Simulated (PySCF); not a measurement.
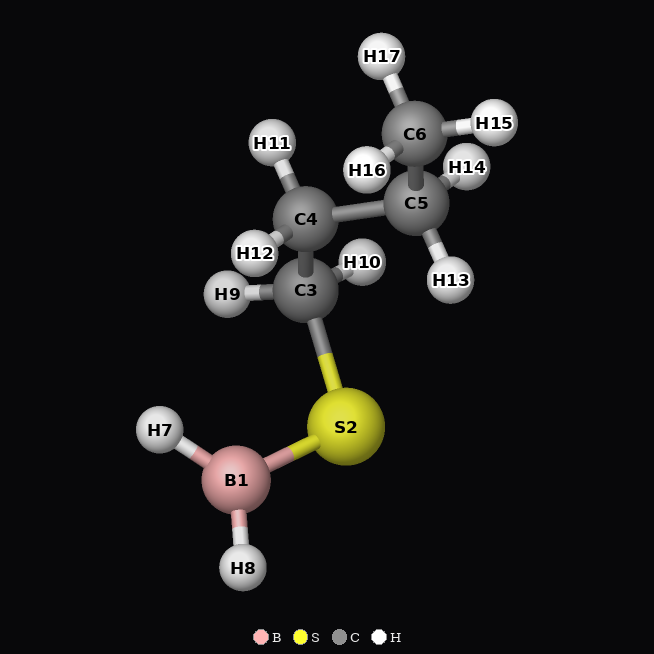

Computed geometry: GFN2-xTB optimisation. No frequency run is at hand to confirm it as a minimum. Electric field gradients from the ground-state density, B3LYP/pcJ-1 (PySCF 2.14.0), non-relativistic apart from any core potentials.

Give the largest field-gradient component, the quadrupole coupling constant and the asymmetry for 11B at B1 (Q = 40.59 mb), 33S at S2 (Q = −67.81 mb), 2H at H7 (Q = 2.86 mb), 2H at H8 (Q = 2.86 mb).

```tsv
atom	V_zz (a.u.)	e²qQ/h (MHz)	η
B1	0.460	4.38	0.36
S2	1.767	−28.2	0.03
H7	0.237	0.159	0.06
H8	0.239	0.161	0.06
```

The geometry is semi-empirical. Around B such bond lengths and angles can be off by a tenth of an ångström or more and by several degrees, and values that hang on the shape move with them.

Cost: the B3LYP/pcJ-1 indirect spin-spin coupling run behind this (17 atoms in its input) needed 1.7 min of wall time on one thread of Arm Neoverse N1, with a peak memory of 1.1 GiB. The host was shared with other jobs, which can slow a run.
